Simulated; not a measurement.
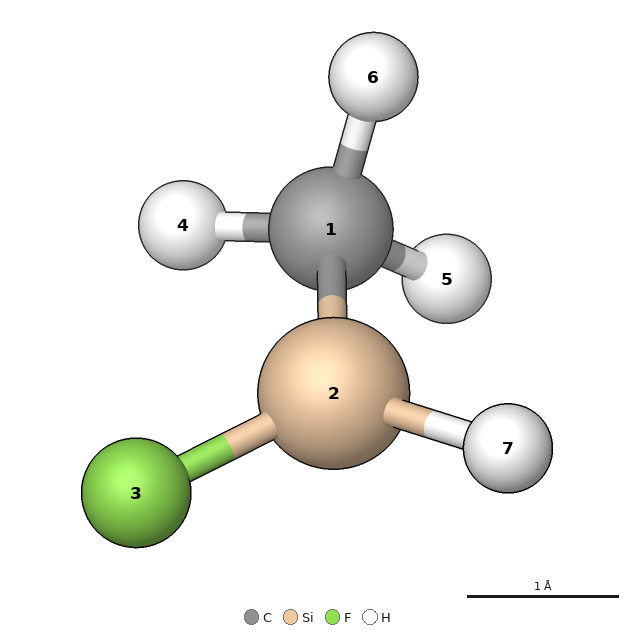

Numbered structure. Charge +1, singlet. The computed structure is the end point of a PBE0-D4/def2-TZVP optimisation. No frequency run is at hand to confirm it as a minimum.

> Describe the coordination of atom 2.

Si2 has 3 neighbours (C1 at 1.80, F3 at 1.54, H7 at 1.47 Å); the arrangement is trigonal planar.

> How are the neighbours of atom 1 arranged?

C1 has 4 neighbours (Si2 at 1.80, H4 at 1.09, H5 at 1.10, H6 at 1.10 Å); the arrangement is tetrahedral.

Run time: the PBE-D4/def2-TZVPP run behind this (7 atoms in its input) took 2 s of wall time on 2 threads of Intel Xeon Platinum 8259CL. The host was shared, and the program was a development build.
